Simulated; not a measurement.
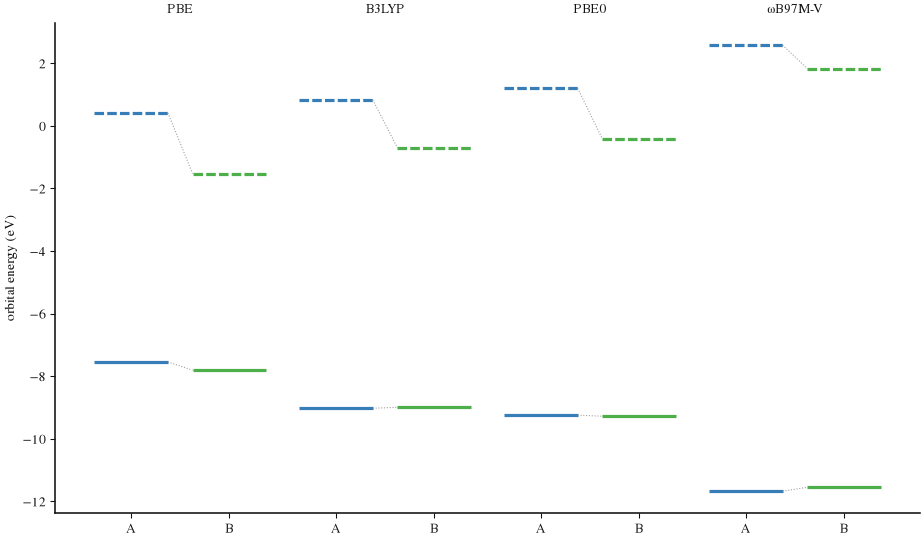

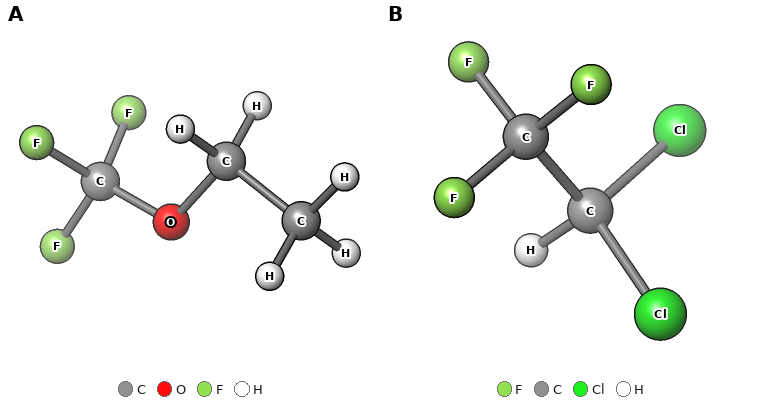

One change: A, C₃H₅F₃O (SMILES CCOC(F)(F)F), becomes B, C₂HCl₂F₃ (SMILES FC(F)(F)C(Cl)Cl). C₂H₅O (bound through O) on C is replaced by CHCl₂ (bound through C). HOMO (solid) and LUMO (dashed) computed in def2-TZVPP at PBE0-D4/def2-TZVP geometries, both minima by their frequencies, gas phase. Empty levels above zero depend strongly on the basis.

What does the change do to HOMO and LUMO?

Answer. PBE: the HOMO falls by 0.26 eV, the LUMO falls by 1.94 eV, and the separation goes from 7.96 to 6.29 eV. B3LYP: the HOMO rises by 0.03 eV, the LUMO falls by 1.53 eV, and the separation goes from 9.86 to 8.30 eV. PBE0: the HOMO falls by 0.03 eV, the LUMO falls by 1.61 eV, and the separation goes from 10.45 to 8.87 eV. ωB97M-V: the HOMO rises by 0.12 eV, the LUMO falls by 0.75 eV, and the separation goes from 14.26 to 13.39 eV.

Do the functionals agree on the effect?

Answer. Not on every direction; the HOMO shift lies between −0.26 and 0.12 eV and the LUMO shift between −1.94 and −0.75 eV, while the separations themselves differ by up to 7.1 eV between functionals.

Note: one conformer of each flexible molecule.
